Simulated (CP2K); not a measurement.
# Ethanethiol: bond lengths and angles

Ethanethiol (C₂H₆S), its geometry optimised with PBE in CP2K. Hydrogen atoms carry no label.

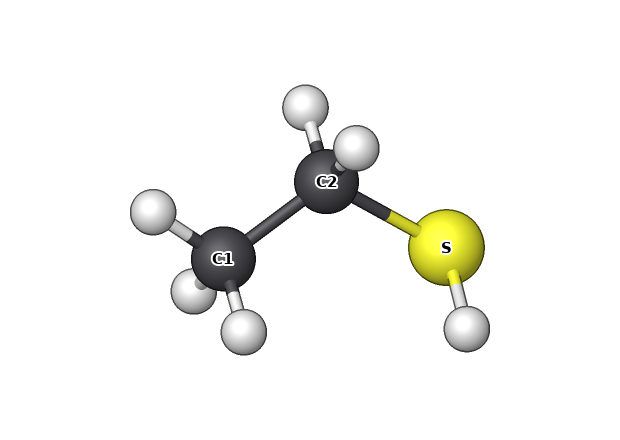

Among the bonds without hydrogen the shortest is a C–C bond with 1.525 Å, the longest a C–S bond with 1.831 Å.

| bond | length (Å) |
| --- | --- |
| C1–C2 | 1.525 |
| C2–S | 1.831 |

| angle | degrees |
| --- | --- |
| C1–C2–S | 114.5 |

Measured cost: 2 min on 2 threads of Arm Neoverse V1, shared host (CP2K, relaxation, PBE, C2H6S, 9 atoms, basis TZV2P-MOLOPT).
